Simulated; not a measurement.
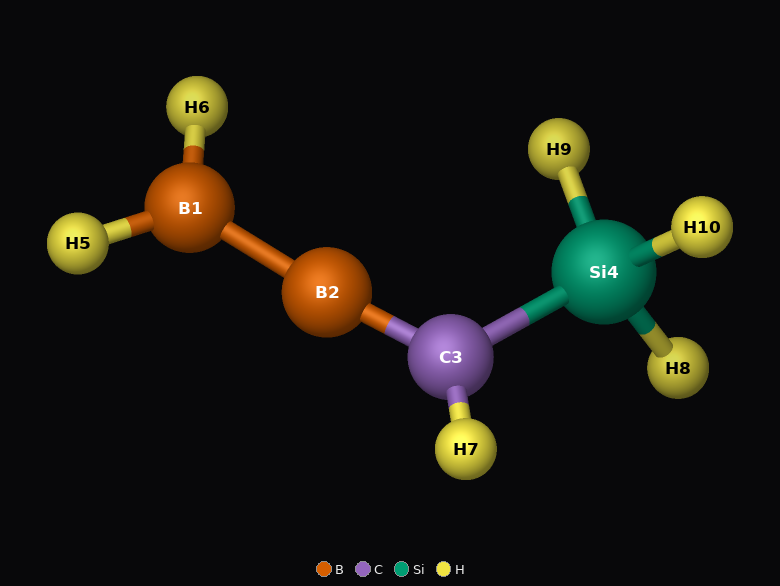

Atoms carry their numbers in the input. The geometry was computed by an optimisation with PBE0-D4/def2-TZVP. No frequency run is at hand to confirm it as a minimum.

Describe the coordination of atom 2.

B2 has 2 neighbours (B1 at 1.62, C3 at 1.39 Å); the arrangement is linear.

How are the neighbours of atom 1 arranged?

B1 has 3 neighbours (B2 at 1.62, H5 at 1.20, H6 at 1.20 Å); the arrangement is trigonal planar.

Describe the coordination of atom 3.

C3 has 3 neighbours (B2 at 1.39, Si4 at 1.86, H7 at 1.08 Å); the arrangement is trigonal planar.

How are the neighbours of atom 4 arranged?

Si4 has 4 neighbours (C3 at 1.86, H8 at 1.49, H9 at 1.49, H10 at 1.49 Å); the arrangement is tetrahedral.

Cost: the PBE0-D4/def2-TZVP run behind this (10 atoms in its input) took 27 s of wall time on 2 threads of Arm Neoverse V1. The host was shared, and the program was a development build.
